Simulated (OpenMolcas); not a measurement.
# CH4BN (SMILES B1CN1): levels of theory compared

Wanted: a comparison of 6 runs (HF/def2-SVP, PBE0/3-21G, B3LYP/6-31G*, PBE/cc-pVDZ, BLYP/def2-SVPD) of CH4BN. 

Program for the calculation: OpenMolcas 26.06.

2 further runs of the same task are left out: 1 that didn't finish, 1 set aside as unsound or not needed.

## (1) Starting point

The species is CH4BN (7 atoms), meant as a singlet with charge 0. SMILES: `B1CN1`. Geometry: relaxed at GFN2-xTB.

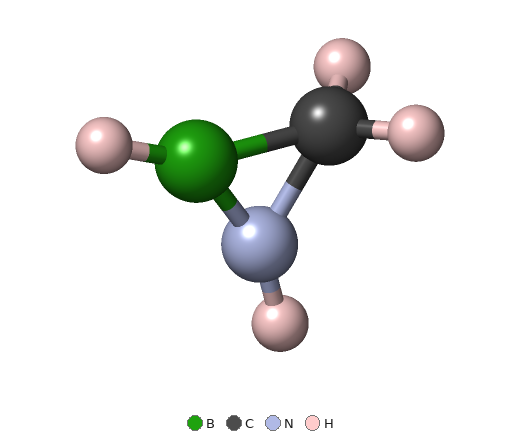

The structure, seen from a chosen angle (boron green, carbon dark grey, nitrogen light blue, hydrogen pink).

## (2) Energy and gradient at HF/def2-SVP (run 1)

run.inp reads:

```
&GATEWAY
  BasLib=$CurrDir
  Coord
  7
  angstrom
  B       -0.809240      -0.393500      -0.371710
  C        0.139690       0.712950       0.165900
  N        0.426620      -0.712960       0.048980
  H       -1.783620      -0.820210      -0.809050
  H        0.714220       1.368880      -0.485570
  H        0.078850       1.104540       1.179190
  H        1.233490      -1.259700       0.272260
  Basis=def2-SVP
  Group=NoSym

&SEWARD

&SCF
  Thresholds=1e-10 1e-07 1e-07 1e-05
  PrOrbitals=0

&ALASKA
```

The basis set def2-SVP is read from a file made from the Basis Set Exchange's data (not shown).

Started as:

```bash
$ export MOLCAS_MEM=1860
$ pymolcas run.inp > run.log
```

Log:

```text
--- Start Module: gateway ---
[...]
--- Stop Module: gateway /rc=_RC_ALL_IS_WELL_ ---
[...]
      Basis functions           62
[...]
--- Start Module: scf ---
[...]
       Convergence after  13 Iterations
[...]
::    Total SCF energy                               -119.2035142130
[...]
      Total spin, S                                     0.0000000000
[...]
      Total electronic charge=   22.000000
      Total            charge=   -0.000000
[...]
      Dipole Moment (debye):
      Origin of the operator (angstrom)=   -0.0247   -0.1307   -0.0306
                   X=  8.6771E-01               Y= -5.1419E-01               Z=  2.5298E-01           Total=  1.0399E+00
      Quadrupole Moment (debye*angstrom):
[...]
--- Stop Module: scf /rc=_RC_ALL_IS_WELL_ ---
[...]
--- Start Module: alaska ---
[...]
 *              Molecular gradients               *
 **************************************************
  Irreducible representation: a
 ------------------------------------------------------------------------------------------
                              X                       Y                       Z
 ------------------------------------------------------------------------------------------
  B1               -2.03218329865269E-02    6.07035113344812E-04   -7.76538612802691E-03
  C2               -7.91321212170981E-03   -2.36048344531703E-03   -3.05251289229402E-03
  N3               -1.66681621004461E-03   -1.84704294204430E-03   -9.31762119399826E-04
  H4                1.84894722145432E-02    6.07246260190641E-03    8.04794104152107E-03
  H5                1.87214090487520E-03   -1.45313546601367E-03    2.43501247824929E-03
  H6                3.18442175900818E-03   -1.02736054438290E-03   -1.18620257704682E-03
  H7                6.35582643983046E-03    8.52468248524474E-06    2.45291019698235E-03
 ------------------------------------------------------------------------------------------
--- Stop Module: alaska /rc=_RC_ALL_IS_WELL_ ---
[...]
```

Run time: 3.3 s. Hardware: 1 thread of Arm Neoverse V2, shared host; peak memory 0.4 GiB.

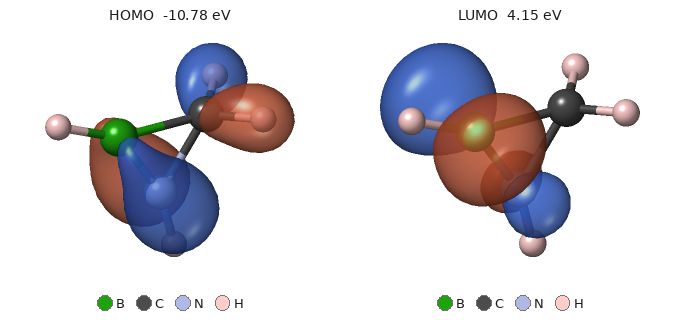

Frontier orbitals of this run, surfaces at ±0.2 Å^-3/2.

## (3) Energy and forces at PBE0/3-21G (run 2)

calc.inp reads:

```
&GATEWAY
BasLib
$CurrDir
Coord
7
angstrom
B       -0.809240      -0.393500      -0.371710
C        0.139690       0.712950       0.165900
N        0.426620      -0.712960       0.048980
H       -1.783620      -0.820210      -0.809050
H        0.714220       1.368880      -0.485570
H        0.078850       1.104540       1.179190
H        1.233490      -1.259700       0.272260
Basis
3-21G
Group
NoSym
&SEWARD
GridInput
Grid=UltraFine
End of Grid
&SCF
KSDFT
PBE0
Thresholds
1e-10 1e-07 1e-07 1e-05
PrOrbitals
1 1
&ALASKA
```

The basis set 3-21G is read from a file made from the Basis Set Exchange's data (not shown).

Started as:

```bash
$ export MOLCAS_MEM=1860
$ pymolcas calc.inp > calc.log
```

Log:

```text
--- Start Module: gateway ---
[...]
--- Stop Module: gateway /rc=_RC_ALL_IS_WELL_ ---
[...]
      Basis functions           35
[...]
--- Start Module: scf ---
[...]
       Convergence after  12 Iterations
[...]
::    Total KS-DFT energy                            -119.2606812019
[...]
      Total spin, S                                     0.0000000000
[...]
      Total electronic charge=   22.000000
      Total            charge=   -0.000000
[...]
      Dipole Moment (debye):
      Origin of the operator (angstrom)=   -0.0247   -0.1307   -0.0306
                   X=  1.3305E+00               Y= -5.8093E-01               Z=  4.1954E-01           Total=  1.5112E+00
      Quadrupole Moment (debye*angstrom):
[...]
--- Stop Module: scf /rc=_RC_ALL_IS_WELL_ ---
[...]
--- Start Module: alaska ---
[...]
 *              Molecular gradients               *
 **************************************************
  Irreducible representation: a
 ------------------------------------------------------------------------------------------
                              X                       Y                       Z
 ------------------------------------------------------------------------------------------
  B1                1.54508082324005E-02    2.29366679319841E-03    6.16219254256611E-03
  C2               -1.08686463797105E-02   -3.26784135675116E-02   -9.00679712818031E-03
  N3               -2.30091841766953E-02    2.07624452949906E-02   -5.50321852490177E-03
  H4                1.56646320678502E-02    5.82206759120085E-03    6.93583292862354E-03
  H5                1.65984020458509E-03   -2.88463490069168E-03    3.99122057826751E-03
  H6                4.17816747194155E-03   -1.94977505908578E-03   -2.79836158943292E-03
  H7               -3.07561742036988E-03    8.63464384790769E-03    2.19131193049726E-04
 ------------------------------------------------------------------------------------------
--- Stop Module: alaska /rc=_RC_ALL_IS_WELL_ ---
[...]
```

It took 9.3 s on 1 thread of Arm Neoverse V2, shared host; peak memory 0.37 GiB.

Runs 3 to 5 aren't shown in full; the table further down has their settings and results.

## (4) Energy and forces at BLYP/def2-SVPD (run 6)

run.input reads:

```
* CH4BN Kohn-Sham DFT

&GATEWAY
  BasLib
  $CurrDir
  Coord
  7
  angstrom
  B       -0.809240      -0.393500      -0.371710
  C        0.139690       0.712950       0.165900
  N        0.426620      -0.712960       0.048980
  H       -1.783620      -0.820210      -0.809050
  H        0.714220       1.368880      -0.485570
  H        0.078850       1.104540       1.179190
  H        1.233490      -1.259700       0.272260
  Basis
  def2-SVPD
  Group
  NoSym

&SEWARD
  GridInput
  Grid=UltraFine
  End of Grid

&SCF
  KSDFT
  BLYP
  Thresholds
  1e-10 1e-07 1e-07 1e-05
  PrOrbitals
  1

&ALASKA
```

The basis set def2-SVPD is read from a file made from the Basis Set Exchange's data (not shown).

Started as:

```bash
$ export MOLCAS_MEM=1860
$ pymolcas run.input > run.log
```

Log:

```text
--- Start Module: gateway ---
[...]
--- Stop Module: gateway /rc=_RC_ALL_IS_WELL_ ---
[...]
      Basis functions           92
[...]
--- Start Module: scf ---
[...]
       Convergence after  14 Iterations
[...]
::    Total KS-DFT energy                            -119.9432745640
[...]
      Total spin, S                                     0.0000000000
[...]
      Total electronic charge=   22.000000
      Total            charge=   -0.000000
[...]
      Dipole Moment (debye):
      Origin of the operator (angstrom)=   -0.0247   -0.1307   -0.0306
                   X=  1.0381E+00               Y= -5.4807E-01               Z=  3.1223E-01           Total=  1.2147E+00
      Quadrupole Moment (debye*angstrom):
[...]
--- Stop Module: scf /rc=_RC_ALL_IS_WELL_ ---
[...]
--- Start Module: alaska ---
[...]
 *              Molecular gradients               *
 **************************************************
  Irreducible representation: a
 ------------------------------------------------------------------------------------------
                              X                       Y                       Z
 ------------------------------------------------------------------------------------------
  B1               -1.50950734156829E-03   -1.32354576280713E-03   -8.61817496623729E-04
  C2               -2.82968648514959E-03   -1.47814617093953E-02   -3.11514877108587E-03
  N3               -4.26162947148434E-03    9.29423700520537E-03   -1.16987088891740E-04
  H4                1.94624151908802E-02    7.76192964814171E-03    8.67183913637537E-03
  H5               -3.82264522242703E-03   -7.72989285083892E-03    8.47026630754222E-03
  H6                3.47945199487260E-03   -4.80164335399014E-03   -1.08537607799528E-02
  H7               -1.05183986651429E-02    1.15803770237104E-02   -2.19439130736054E-03
 ------------------------------------------------------------------------------------------
--- Stop Module: alaska /rc=_RC_ALL_IS_WELL_ ---
[...]
```

Run time: 36 s. Hardware: 1 thread of Arm Neoverse V2, shared host; peak memory 0.51 GiB.

## (5) Overview of the runs

| run | level | integration grid | Cartesian functions | energy (Eh) | dipole moment (D) | HOMO energy (eV) | LUMO energy (eV) | wall time |
| --- | --- | --- | --- | --- | --- | --- | --- | --- |
| 1 | HF/def2-SVP | – | no | -119.203514 | 1.04 | -10.78 | 4.15 | 3.3 s |
| 2 | PBE0/3-21G | UltraFine | no | -119.260681 | 1.51 | -7.46 | 0.86 | 9.3 s |
| 3 | B3LYP/6-31G* (spherical functions) | UltraFine | no | -120.076607 | 1.30 | -7.12 | 0.62 | 15 s |
| 4 | B3LYP/6-31G* (Cartesian functions) | UltraFine | yes | -120.078633 | 1.29 | -7.12 | 0.62 | 15 s |
| 5 | PBE/cc-pVDZ | UltraFine | no | -119.914393 | 1.47 | -6.16 | -0.48 | 20 s |
| 6 | BLYP/def2-SVPD | UltraFine | no | -119.943275 | 1.21 | -6.26 | -0.74 | 36 s |

## (6) Results

| quantity | value |
| --- | --- |
| run 6: total energy | -119.94327 Eh |
| run 6: dipole moment | 1.21 D |
| run 6: HOMO energy | -6.26 eV |
| run 6: LUMO energy | -0.74 eV |
| run 6: HOMO–LUMO gap | 5.52 eV |
| run 6: largest force on an atom | 1.166 eV/Å |

The dipole moment (its size) runs from 1.04 D (HF/def2-SVP) to 1.51 D (PBE0/3-21G). The two ends differ in method and basis. The HOMO–LUMO gap runs from 5.52 eV (BLYP/def2-SVPD) to 14.93 eV (HF/def2-SVP). Totals of different functionals can't be ranked against each other. All runs together took 99 s, the longest 36 s.
